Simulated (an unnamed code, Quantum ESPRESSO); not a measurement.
# RbCl(001): dielectric constant from slabs in a field, part 4 of 5

How well do thin films like RbCl(001), 5 layers screen a field, with the ions clamped and free?

Quantum ESPRESSO 7.5; plane-wave DFT, LDA, GBRV ultrasoft pseudopotentials; geometry by the unnamed code with PAW datasets.

So far. Step 7 (Clamped-ion dielectric constant from the field inside …): ε = 0.1000 / 0.0426 = 2.35. Step 8 (Relaxing the ions, 5 layers: ions relaxed in a field of …): The SCF cycles converged, but the relaxation ran out of steps (nstep) before the forces met their threshold.

## Step 9: Relaxing the ions, 5 layers: ions relaxed in a field of 0.1 V/Å

Then it is relaxed in the field: cations and anions move against each other.

Input file n5.r1.in:

```
&control
  prefix = 'n5.r1'
  outdir = './out'
  pseudo_dir = './pseudo'
  nstep = 30
  forc_conv_thr = 5e-05
  calculation = 'relax'
  tefield = .true.
  dipfield = .true.
  etot_conv_thr = 1e-07
/
&system
  ibrav = 0
  nat = 10
  ntyp = 2
  ecutwfc = 40
  ecutrho = 200
  occupations = 'fixed'
  edir = 3
  emaxpos = 0.97
  eopreg = 0.04
  eamp = 0.00194469
/
&electrons
  conv_thr = 1e-10
  mixing_beta = 0.5
  electron_maxstep = 120
/
&ions
/
ATOMIC_SPECIES
  Rb  85.4678  rb_lda_v1.uspp.F.UPF
  Cl  35.4500  cl_lda_v1.4.uspp.F.UPF
CELL_PARAMETERS angstrom
  4.72347329830000 0.00000000000000 0.00000000000000
  0.00000000000000 4.72347329830000 0.00000000000000
  0.00000000000000 0.00000000000000 29.36000000000000
ATOMIC_POSITIONS crystal
  Rb  0.000000000000 0.000000000000 0.272939617544
  Cl  0.500000000000 0.500000000000 0.272148555546
  Rb  0.500000000000 0.500000000000 0.385694757710
  Cl  -0.000000000000 0.000000000000 0.385742894235
  Rb  -0.000000000000 0.000000000000 0.499999999138
  Cl  0.500000000000 0.500000000000 0.499999997873
  Rb  0.500000000000 0.500000000000 0.614305236596
  Cl  -0.000000000000 0.000000000000 0.614257114872
  Rb  -0.000000000000 0.000000000000 0.727060379943
  Cl  0.500000000000 0.500000000000 0.727851446542
K_POINTS automatic
  4 4 1 0 0 0
```

On the command line:

```console
$ OMP_NUM_THREADS=1 mpirun -n 8 pw.x -nk 1 -in n5.r1.in > n5.r1.out
```

Numbers of over 12 decimals in the logs are rounded to 6 here.

What it wrote:

```text
[banner, memory and clock lines left out]
Program PWSCF v.7.5 starts

          URL

     Presently no symmetry can be used with electric field

     bravais-lattice index     =            0
     lattice parameter (alat)  =       8.9261  a.u.
     unit-cell volume          =    4420.5426 (a.u.)^3
     number of atoms/cell      =           10
     number of atomic types    =            2
     number of electrons       =        80.00
     number of Kohn-Sham states=           40
     kinetic-energy cutoff     =      40.0000  Ry
     charge density cutoff     =     200.0000  Ry
     scf convergence threshold =      1.0E-10
     mixing beta               =       0.5000
     number of iterations used =            8  plain     mixing
     energy convergence thresh.=      1.0E-07
     force convergence thresh. =      5.0E-05
     Exchange-correlation=  SLA  PZ   NOGX NOGC
                           (   1   1   0   0   0   0   0)
     nstep                     =           30

     celldm(1)=   8.926071  celldm(2)=   0.000000  celldm(3)=   0.000000
     celldm(4)=   0.000000  celldm(5)=   0.000000  celldm(6)=   0.000000

     crystal axes: (cart. coord. in units of alat)
               a(1) = (   1.000000   0.000000   0.000000 )
               a(2) = (   0.000000   1.000000   0.000000 )
               a(3) = (   0.000000   0.000000   6.215765 )

     reciprocal axes: (cart. coord. in units 2 pi/alat)
               b(1) = (  1.000000  0.000000  0.000000 )
               b(2) = (  0.000000  1.000000  0.000000 )
               b(3) = (  0.000000  0.000000  0.160881 )

     PseudoPot. # 1 for Rb read from file:
     ./pseudo/rb_lda_v1.uspp.F.UPF
     Pseudo is Ultrasoft + core correction, Zval =  9.0
     Generated by new atomic code, or converted to UPF format
     Using radial grid of  881 points,  6 beta functions with:
                l(1) =   0
                l(2) =   0
                l(3) =   1
                l(4) =   1
                l(5) =   2
                l(6) =   2
     Q(r) pseudized with  8 coefficients,  rinner =    1.900   1.900   1.900
                                                       1.900   1.900

     PseudoPot. # 2 for Cl read from file:
     ./pseudo/cl_lda_v1.4.uspp.F.UPF
     Pseudo is Ultrasoft + core correction, Zval =  7.0
     Generated by new atomic code, or converted to UPF format
     Using radial grid of  909 points,  6 beta functions with:
                l(1) =   0
                l(2) =   0
                l(3) =   1
                l(4) =   1
                l(5) =   2
                l(6) =   2
     Q(r) pseudized with  8 coefficients,  rinner =    1.300   1.300   1.300
                                                       1.300   1.300

     atomic species   valence    mass     pseudopotential
[...]
-14.2892 -14.0470 -10.8305 -10.7219 -10.7098 -10.6074 -10.4831 -10.4732
   -10.4540 -10.4261 -10.4216 -10.3798 -10.3726 -10.3539 -10.2661 -10.2591
   -10.2422  -3.1391  -3.1235  -2.9269  -2.8825  -2.7821  -2.7797  -2.7507
    -2.7117  -2.7043  -2.6421  -2.6093  -2.5597  -2.5132  -2.3635  -2.3247

          k = 0.0000-0.5000 0.0000 ( 18850 PWs)   bands (ev):

   -26.6577 -26.4201 -26.2913 -26.2854 -26.1559 -14.5400 -14.4585 -14.4088
   -14.3156 -14.0731 -10.8155 -10.7044 -10.6792 -10.5863 -10.4647 -10.4437
   -10.4178 -10.3971 -10.3852 -10.3838 -10.3682 -10.3677 -10.2560 -10.2470
   -10.2424  -3.3651  -3.3418  -3.1927  -3.1488  -2.9570  -2.8943  -2.8240
    -2.8097  -2.7826  -2.7659  -2.7342  -2.6236  -2.5689  -2.4869  -2.3352

          k = 0.2500 0.0000 0.0000 ( 18832 PWs)   bands (ev):

   -26.6600 -26.4224 -26.2962 -26.2853 -26.1580 -14.5202 -14.4378 -14.3866
   -14.2892 -14.0470 -10.8305 -10.7219 -10.7098 -10.6074 -10.4831 -10.4732
   -10.4540 -10.4261 -10.4216 -10.3798 -10.3726 -10.3539 -10.2661 -10.2591
   -10.2422  -3.1391  -3.1235  -2.9269  -2.8825  -2.7821  -2.7797  -2.7507
    -2.7117  -2.7043  -2.6421  -2.6093  -2.5597  -2.5132  -2.3635  -2.3247

          k = 0.2500 0.2500 0.0000 ( 18929 PWs)   bands (ev):

   -26.6579 -26.4203 -26.2929 -26.2842 -26.1560 -14.5138 -14.4315 -14.3812
   -14.2833 -14.0410 -10.8200 -10.7988 -10.6926 -10.5940 -10.5627 -10.5224
   -10.4549 -10.4423 -10.4388 -10.3864 -10.3770 -10.3578 -10.3295 -10.2491
   -10.2427  -3.1679  -3.1572  -3.0119  -2.9370  -2.8298  -2.7906  -2.7814
    -2.7430  -2.6983  -2.6140  -2.5840  -2.5744  -2.5445  -2.3415  -2.3149

          k = 0.2500-0.5000 0.0000 ( 18912 PWs)   bands (ev):

   -26.6558 -26.4182 -26.2893 -26.2834 -26.1539 -14.5075 -14.4252 -14.3763
   -14.2779 -14.0354 -10.8097 -10.7828 -10.7688 -10.5805 -10.5453 -10.5327
   -10.4977 -10.4971 -10.4297 -10.4286 -10.4086 -10.3839 -10.3184 -10.3112
   -10.2439  -3.1439  -3.1375  -2.9887  -2.9644  -2.8291  -2.8240  -2.7795
    -2.7594  -2.7452  -2.6956  -2.6907  -2.5529  -2.5362  -2.4484  -2.3023

          k = 0.2500-0.2500 0.0000 ( 18929 PWs)   bands (ev):

   -26.6579 -26.4203 -26.2929 -26.2842 -26.1560 -14.5138 -14.4315 -14.3812
   -14.2833 -14.0410 -10.8200 -10.7988 -10.6926 -10.5940 -10.5627 -10.5224
   -10.4549 -10.4423 -10.4388 -10.3864 -10.3770 -10.3578 -10.3295 -10.2491
   -10.2427  -3.1679  -3.1572  -3.0119  -2.9370  -2.8298  -2.7906  -2.7814
    -2.7430  -2.6983  -2.6140  -2.5840  -2.5744  -2.5445  -2.3415  -2.3149

          k =-0.5000 0.0000 0.0000 ( 18850 PWs)   bands (ev):

   -26.6577 -26.4201 -26.2913 -26.2854 -26.1559 -14.5400 -14.4585 -14.4088
   -14.3156 -14.0731 -10.8155 -10.7044 -10.6792 -10.5863 -10.4647 -10.4437
   -10.4178 -10.3971 -10.3852 -10.3838 -10.3682 -10.3677 -10.2560 -10.2470
   -10.2424  -3.3651  -3.3418  -3.1927  -3.1488  -2.9570  -2.8943  -2.8240
    -2.8097  -2.7826  -2.7659  -2.7342  -2.6236  -2.5689  -2.4869  -2.3352

          k =-0.5000 0.2500 0.0000 ( 18912 PWs)   bands (ev):

   -26.6558 -26.4182 -26.2893 -26.2834 -26.1539 -14.5075 -14.4252 -14.3763
   -14.2779 -14.0354 -10.8097 -10.7828 -10.7688 -10.5805 -10.5453 -10.5327
   -10.4977 -10.4971 -10.4297 -10.4286 -10.4086 -10.3839 -10.3184 -10.3112
   -10.2439  -3.1439  -3.1375  -2.9887  -2.9644  -2.8291  -2.8240  -2.7795
    -2.7594  -2.7452  -2.6956  -2.6907  -2.5529  -2.5362  -2.4484  -2.3023
[key lines of the parts left out:]
Dipole field          0.0009 Ry au,
total energy              =    -434.15005964 Ry
convergence has been achieved in   7 iterations
```

The run ended without convergence.

The SCF cycles converged, but the relaxation ran out of steps (nstep) before the forces met their threshold.

## Step 10: Geometry from the unnamed code, 9 layers

Level of this step: plane-wave DFT, PBE, unnamed-code PAW (unnamed code).

System of this step: RbCl(001), 9 layers. The cell holds 18 atoms: 9 Rb and 9 Cl. Its edges and angles: a = 4.723 Å, b = 4.723 Å, c = 42.720 Å, α = 90.0°, β = 90.0°, γ = 90.0°. It derives from RbCl. Vacuum lies along c.

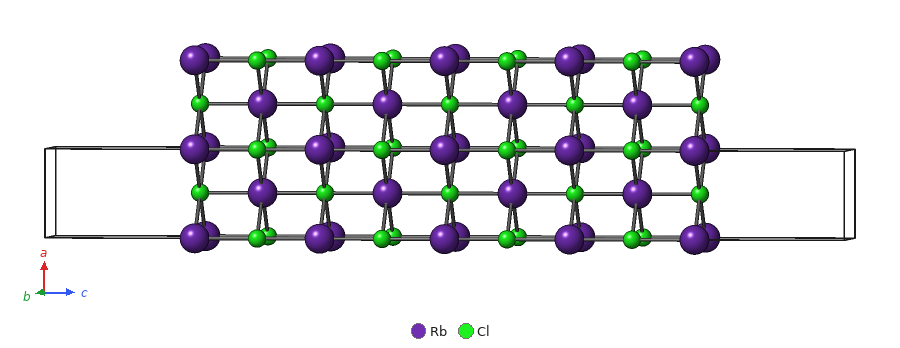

The cell of this step (rubidium purple, chlorine green). 2×1×1 cells are drawn. Some periodic images of atoms are drawn too.

Input file input.yaml:

```yaml
crystal:
  lattice:
    - [4.7234732983, 0.0, 0.0]
    - [0.0, 4.7234732983, 0.0]
    - [0.0, 0.0, 42.72]
  atoms:
    - { symbol: Rb, position: [0.0, 0.0, 0.1872659176] }
    - { symbol: Cl, position: [0.5, 0.5, 0.1872659176] }
    - { symbol: Rb, position: [0.5, 0.5, 0.2654494382] }
    - { symbol: Cl, position: [0.0, 0.0, 0.2654494382] }
    - { symbol: Rb, position: [0.0, 0.0, 0.3436329588] }
    - { symbol: Cl, position: [0.5, 0.5, 0.3436329588] }
    - { symbol: Rb, position: [0.5, 0.5, 0.4218164794] }
    - { symbol: Cl, position: [0.0, 0.0, 0.4218164794] }
    - { symbol: Rb, position: [0.0, 0.0, 0.5] }
    - { symbol: Cl, position: [0.5, 0.5, 0.5] }
    - { symbol: Rb, position: [0.5, 0.5, 0.5781835206] }
    - { symbol: Cl, position: [0.0, 0.0, 0.5781835206] }
    - { symbol: Rb, position: [0.0, 0.0, 0.6563670412] }
    - { symbol: Cl, position: [0.5, 0.5, 0.6563670412] }
    - { symbol: Rb, position: [0.5, 0.5, 0.7345505618] }
    - { symbol: Cl, position: [0.0, 0.0, 0.7345505618] }
    - { symbol: Rb, position: [0.0, 0.0, 0.8127340824] }
    - { symbol: Cl, position: [0.5, 0.5, 0.8127340824] }
kpoints:
  mp_grid: { grid: [4, 4, 1] }
hamiltonian:
  xc: pbe
scf:
  occupations: { method: fixed }
  convergence: { dr2_threshold: 1.0e-09 }
efield:
  axis: 3
  dipole_correction: true
  ramp_position: 0.97
  ramp_width: 0.04
relax:
  f_tol: 0.003
output:
  write_potential: true
  write_density: true
  volumetric_format: npy
```

On the command line:

```console
$ dft run input.yaml --threads 8 --pin off --max-ram 16384MiB --backend cpu --events-out ev --progress --plain --runs-dir out
```

What it wrote:

```text
[...]
Crystal: 18 atoms, lattice volume = 953.134 Å³
Basis set: ecut = 420 eV, 18583 PW (Γ), exchange–correlation on 64×64×576 points (8 copies of the dense FFT grid, shifted against one another)
Bands: 90, of which v1, the nominal top of the filled ones, is band 72 counted from 1 (71 counted from 0)
Symmetry: 8 space group operations
k-points: 6 of 16
[...]
- { symbol: Rb, position: [0.5, 0.5, 0.578483] }
    - { symbol: Cl, position: [0, 0.0, 0.578486] }
    - { symbol: Rb, position: [0, 0.0, 0.656960] }
    - { symbol: Cl, position: [0.5, 0.5, 0.656956] }
    - { symbol: Rb, position: [0.5, 0.5, 0.735543] }
    - { symbol: Cl, position: [0, 0.0, 0.735513] }
    - { symbol: Rb, position: [0, 0.0, 0.813017] }
    - { symbol: Cl, position: [0.5, 0.5, 0.813533] }
[key lines of the parts left out:]
SCF converged after 6 iterations
Free energy (F): -39156.594847 eV
Fermi energy:    -1.198155 eV
Dipole field:    D = 0.000000 V/Å  (p = 0.000001 e·Å, saw-weighted, corrected)
Work function:   Φ+ = 6.0068 eV   Φ− = 6.0068 eV
```

Wall time 21 s (8 threads); peak memory 2.4 GiB.

The steps of the relaxation:

```
step  energy less that of the first step (eV)  largest force component (eV/Å)
   1                                   0.0000                          0.0375
   2                                  -0.0013                          0.0174
   3                                  -0.0017                          0.0028
   4                                  -0.0018                          0.0012
   5                                  -0.0018                          0.0004
```

Forces are held to the 8 operations that the run works with; a distortion that breaks them can't arise in this run.

The atoms that moved most (Å):

```
atom     dx     dy      dz  length
Rb15  0.000  0.000   0.042   0.042
 Rb3  0.000  0.000  -0.042   0.042
 Cl4  0.000  0.000  -0.041   0.041
Cl16  0.000  0.000   0.041   0.041
Cl18  0.000  0.000   0.034   0.034
 Cl2  0.000  0.000  -0.034   0.034
Rb13  0.000  0.000   0.025   0.025
 Rb5  0.000  0.000  -0.025   0.025
```

Numbers from this step:

```
free energy                                                     : -39156.5948 eV
gap by band count                                               : 4.725 eV
dipole along the normal                                         : 1.44e-6 e·Å
valence top, on the run's zero                                  : -1.198 eV
vacuum level at the upper face over the valence top of the mesh : 6.007 eV
vacuum level at the lower face over the valence top of the mesh : 6.007 eV
```

## Step 11: SCF with pw.x, 9 layers: no field

Level of this step: plane-wave DFT, LDA, GBRV ultrasoft pseudopotentials (Quantum ESPRESSO 7.5).

Input file n9.f0.in:

```
&control
  prefix = 'n9.f0'
  outdir = './out'
  pseudo_dir = './pseudo'
  calculation = 'scf'
  tprnfor = .true.
  tefield = .true.
  dipfield = .true.
/
&system
  ibrav = 0
  nat = 18
  ntyp = 2
  ecutwfc = 40
  ecutrho = 200
  occupations = 'fixed'
  edir = 3
  emaxpos = 0.97
  eopreg = 0.04
  eamp = 0.0
/
&electrons
  conv_thr = 1e-10
  mixing_beta = 0.5
  electron_maxstep = 120
/
ATOMIC_SPECIES
  Rb  85.4678  rb_lda_v1.uspp.F.UPF
  Cl  35.4500  cl_lda_v1.4.uspp.F.UPF
CELL_PARAMETERS angstrom
  4.72347329830000 0.00000000000000 0.00000000000000
  0.00000000000000 4.72347329830000 0.00000000000000
  0.00000000000000 0.00000000000000 42.72000000000000
ATOMIC_POSITIONS crystal
  Rb  -0.000000000000 0.000000000000 0.186983324525
  Cl  0.500000000000 0.500000000000 0.186467167077
  Rb  0.500000000000 0.500000000000 0.264456965112
  Cl  -0.000000000000 0.000000000000 0.264486586202
  Rb  -0.000000000000 0.000000000000 0.343039649630
  Cl  0.500000000000 0.500000000000 0.343043881631
  Rb  0.500000000000 0.500000000000 0.421517012620
  Cl  -0.000000000000 0.000000000000 0.421513739878
  Rb  -0.000000000000 0.000000000000 0.500000000831
  Cl  0.500000000000 0.500000000000 0.499999993754
  Rb  0.500000000000 0.500000000000 0.578482990707
  Cl  0.000000000000 0.000000000000 0.578486248237
  Rb  0.000000000000 0.000000000000 0.656960355114
  Cl  0.500000000000 0.500000000000 0.656956111045
  Rb  0.500000000000 0.500000000000 0.735543040837
  Cl  0.000000000000 0.000000000000 0.735513413142
  Rb  0.000000000000 0.000000000000 0.813016680826
  Cl  0.500000000000 0.500000000000 0.813532838831
K_POINTS automatic
  4 4 1 0 0 0
```

On the command line:

```console
$ OMP_NUM_THREADS=1 mpirun -n 8 pw.x -nk 1 -in n9.f0.in > n9.f0.out
```

What it wrote:

```text
[banner, memory and clock lines left out]
Program PWSCF v.7.5 starts
[...]
number of electrons       =       144.00
     number of Kohn-Sham states=           72
     kinetic-energy cutoff     =      40.0000  Ry
     charge density cutoff     =     200.0000  Ry
[...]
number of k points=    10
[...]
Dense  grid:   307139 G-vectors     FFT dimensions: (  45,  45, 375)
[...]
negative rho (up, down):  7.363E-01 0.000E+00
[...]
Starting wfcs are  126 randomized atomic wfcs
[...]
negative rho (up, down):  7.141E-01 0.000E+00
[...]
estimated scf accuracy    <       0.70574918 Ry
[...]
negative rho (up, down):  7.121E-01 0.000E+00
[...]
estimated scf accuracy    <       0.06067497 Ry
[...]
negative rho (up, down):  7.129E-01 0.000E+00
[...]
estimated scf accuracy    <       0.00636768 Ry
[...]
negative rho (up, down):  7.114E-01 0.000E+00
[...]
estimated scf accuracy    <       0.00056156 Ry
[...]
negative rho (up, down):  7.105E-01 0.000E+00
[...]
estimated scf accuracy    <       0.00001285 Ry
[...]
negative rho (up, down):  7.097E-01 0.000E+00
[...]
estimated scf accuracy    <       0.00000067 Ry
[...]
negative rho (up, down):  7.094E-01 0.000E+00
[...]
estimated scf accuracy    <       0.00000051 Ry
[...]
negative rho (up, down):  7.094E-01 0.000E+00
[...]
estimated scf accuracy    <       0.00000003 Ry
[...]
negative rho (up, down):  7.094E-01 0.000E+00
[...]
Total length         77.4999 bohr
[...]
estimated scf accuracy    <          2.7E-10 Ry
[...]
negative rho (up, down):  7.094E-01 0.000E+00
[...]
Computed dipole along edir(3) :
        Dipole                0.0000 Ry au,          0.0000 Debye
        Dipole field          0.0000 Ry au,
        Potential amp.       -0.0000 Ry
        Total length         77.4999 bohr
[...]
highest occupied level (ev):    -1.4263
!    total energy              =    -781.47713545 Ry
     estimated scf accuracy    <          9.1E-11 Ry
[...]
one-electron contribution =   -4107.45296040 Ry
     hartree contribution      =    2087.21100370 Ry
     xc contribution           =    -202.14310997 Ry
     ewald contribution        =    1440.90793122 Ry
     electric field correction =       0.00000000 Ry
     convergence has been achieved in  10 iterations
     negative rho (up, down):  7.094E-01 0.000E+00
[...]
Total force =     0.012555     Total SCF correction =     0.000009
[...]
```

Read from the output:

```
free energy                    : -10632.5381 eV
dipole along the normal        : 0 e·Å
valence top, on the run's zero : -1.426 eV
```

## Step 12: Potential by pp.x, 9 layers

Input file n9.f0.pot.in:

```
&inputpp
  prefix = 'n9.f0'
  outdir = './out'
  filplot = 'n9.f0.pot.dat'
  plot_num = 11
/
```

On the command line:

```console
$ OMP_NUM_THREADS=1 mpirun -n 8 pp.x -in n9.f0.pot.in > n9.f0.pot.out
```

Read from the output:

* slope of the potential above: 6.99e-5 eV/Å
* upper vacuum line continued to the top atoms, over the valence top: 6.251 eV
* slope of the potential below: -2.56e-5 eV/Å
* lower vacuum line continued to the bottom atoms, over the valence top: 6.252 eV
* vacuum level at the upper face over the valence top of the mesh: 6.252 eV
* vacuum level at the lower face over the valence top of the mesh: 6.252 eV

## Step 13: Self-consistent run, 9 layers: field 0.1 V/Å

n9.f1.in, as its differences from the input of step 11:

```diff
@@ -1,3 +1,3 @@
 &control
-  prefix = 'n9.f0'
+  prefix = 'n9.f1'
   outdir = './out'
@@ -19,3 +19,3 @@
   eopreg = 0.04
-  eamp = 0.0
+  eamp = 0.00194469
 /
```

On the command line:

```console
$ OMP_NUM_THREADS=1 mpirun -n 8 pw.x -nk 1 -in n9.f1.in > n9.f1.out
```

What it wrote:

```text
[banner, memory and clock lines left out]
Program PWSCF v.7.5 starts
[...]
number of electrons       =       144.00
     number of Kohn-Sham states=           72
     kinetic-energy cutoff     =      40.0000  Ry
     charge density cutoff     =     200.0000  Ry
[...]
number of k points=    10
[...]
Dense  grid:   307139 G-vectors     FFT dimensions: (  45,  45, 375)
[...]
negative rho (up, down):  7.363E-01 0.000E+00
[...]
Starting wfcs are  126 randomized atomic wfcs
[...]
negative rho (up, down):  7.142E-01 0.000E+00
[...]
estimated scf accuracy    <       0.70810276 Ry
[...]
negative rho (up, down):  7.121E-01 0.000E+00
[...]
estimated scf accuracy    <       0.06080062 Ry
[...]
negative rho (up, down):  7.129E-01 0.000E+00
[...]
estimated scf accuracy    <       0.00639791 Ry
[...]
negative rho (up, down):  7.114E-01 0.000E+00
[...]
estimated scf accuracy    <       0.00056249 Ry
[...]
negative rho (up, down):  7.106E-01 0.000E+00
[...]
estimated scf accuracy    <       0.00001485 Ry
[...]
negative rho (up, down):  7.098E-01 0.000E+00
[...]
estimated scf accuracy    <       0.00000092 Ry
[...]
negative rho (up, down):  7.094E-01 0.000E+00
[...]
estimated scf accuracy    <       0.00000059 Ry
[...]
negative rho (up, down):  7.094E-01 0.000E+00
[...]
estimated scf accuracy    <       0.00000002 Ry
[...]
negative rho (up, down):  7.094E-01 0.000E+00
[...]
estimated scf accuracy    <          3.3E-10 Ry
[...]
negative rho (up, down):  7.094E-01 0.000E+00
[...]
estimated scf accuracy    <          1.0E-10 Ry
[...]
negative rho (up, down):  7.094E-01 0.000E+00
[...]
Computed dipole along edir(3) :
        Dipole                0.4063 Ry au,          1.0328 Debye
        Dipole field          0.0008 Ry au,
        E field amplitude [Ha a.u.]:  1.9447E-03
        Potential amp.        0.1784 Ry
        Total length         77.4999 bohr
[...]
highest occupied level (ev):    -0.8366
!    total energy              =    -781.47792562 Ry
     estimated scf accuracy    <          6.2E-11 Ry
[...]
one-electron contribution =   -4107.44975504 Ry
     hartree contribution      =    2087.20794542 Ry
     xc contribution           =    -202.14278942 Ry
     ewald contribution        =    1440.90793122 Ry
     electric field correction =      -0.00125779 Ry
     convergence has been achieved in  11 iterations
     negative rho (up, down):  7.094E-01 0.000E+00
[...]
Total force =     0.014932     Total SCF correction =     0.000007
[...]
```

Numbers from this step:

* free energy: -10632.5488 eV
* dipole along the normal: 0.2150 e·Å
* valence top, on the run's zero: -0.8366 eV

## Step 14: Potential by pp.x, 9 layers

Input file n9.f1.pot.in:

```
&inputpp
  prefix = 'n9.f1'
  outdir = './out'
  filplot = 'n9.f1.pot.dat'
  plot_num = 11
/
```

On the command line:

```console
$ OMP_NUM_THREADS=1 mpirun -n 8 pp.x -in n9.f1.pot.in > n9.f1.pot.out
```

Numbers from this step:

| Quantity | Value |
| --- | --- |
| slope of the potential above | 0.1001 eV/Å |
| upper vacuum line continued to the top atoms, over the valence top | 6.155 eV |
| slope of the potential below | 0.09997 eV/Å |
| lower vacuum line continued to the bottom atoms, over the valence top | 5.220 eV |

The slope in the vacuum is 0.100 eV/Å for an applied 0.10 V/Å, as it should be.

(Part 4 of 5 ends here.)

[Logs are printed without paths, hosts, clocks, repeated set-up lines and the standing remarks that a program may print on its own settings, such as how far it seeks lower states.]

[Hosts, paths, dates, database ids (printed as entryN), source tags and the programs' standing remarks are cut or masked in the printed files.]

[Maps of the electrostatic potential energy from the unnamed code leave out the sawtooth potential of an applied field or a dipole correction, so their vacuum need not be flat; planar profiles and work functions include it.]
